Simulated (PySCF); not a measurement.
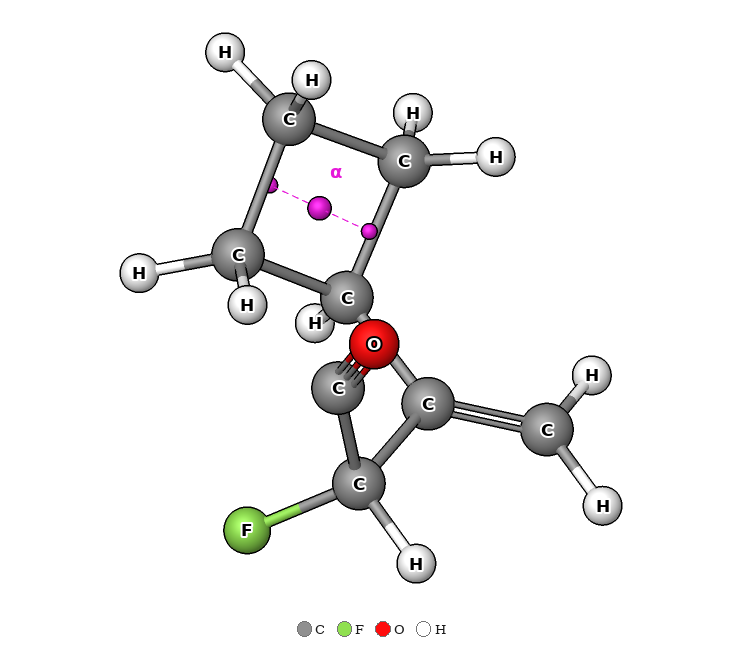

The small points mark where nucleus-independent chemical shifts (NICS) were computed: at the centre of each lettered ring and 1 Å above and below it. State: charge +1, singlet. The computed structure is the end point of a GFN2-xTB optimisation. No frequency run is at hand to confirm it as a minimum. Method: GIAO PBE0/pcSseg-1 NMR shielding, non-relativistic, gas phase (PySCF 2.14.0).

Give NICS(0), NICS(1) and the out-of-plane component NICS(1)zz for each ring (means of the two sides).

```
ring  members  NICS(0)  NICS(1)  NICS(1)zz
   α       C4      1.9      0.0        3.9
```

Values in ppm.

Timing: the PBE0/pcSseg-1 NMR shielding run behind this (20 atoms in its input) took 83 s of wall time on one thread of Arm Neoverse N1, with a peak memory of 1 GiB. The host was shared with other jobs.
